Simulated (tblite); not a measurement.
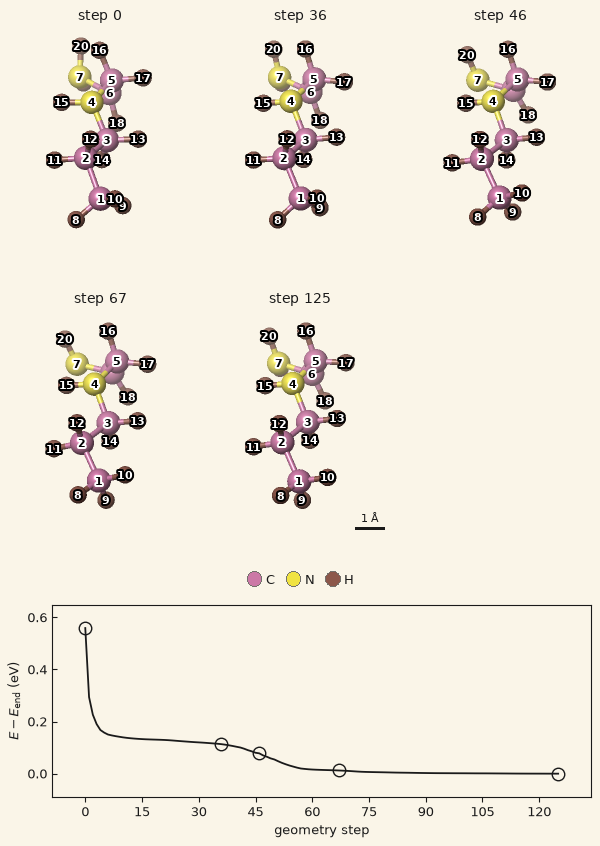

Frames of a relaxation of C5H13N2 (multiplicity 2), marked on the history of the run. The picture is a ball-and-stick view, seen from a free direction.

The calculation used GFN2-xTB geometry optimisation, gas phase (tblite). 

Describe the path.

After 125 geometry steps the energy has fallen by 0.559 eV. An H atom moves most after the best rigid fit: 0.81 Å. By element the largest moves are H 0.81 Å, C 0.19 Å, N 0.17 Å. Near-neighbour distances that change, for instance: H–N 1.066 → 1.012 Å, C–N 1.427 → 1.474 Å, C–H 1.128 → 1.094 Å, C–N 1.421 → 1.451 Å. Bond angles that change, for instance: H–N–H 101.6° → 112.4°, C–C–H 106.3° → 110.6°, N–C–H 110.9° → 107.2°. Among other motions, groups turn about C–C by about 55°. The run took 0.7 s on 1 thread of Arm Neoverse V1, with other jobs on the host. From step 0 to 36: an H atom moves most (0.34 Å), energy −0.446 eV. From step 36 to 46: an H atom moves most (0.41 Å), energy −0.035 eV. From step 46 to 67: H atoms move most (0.31 Å), energy −0.066 eV. From step 67 to 125: an H atom moves most (0.23 Å), energy −0.012 eV.
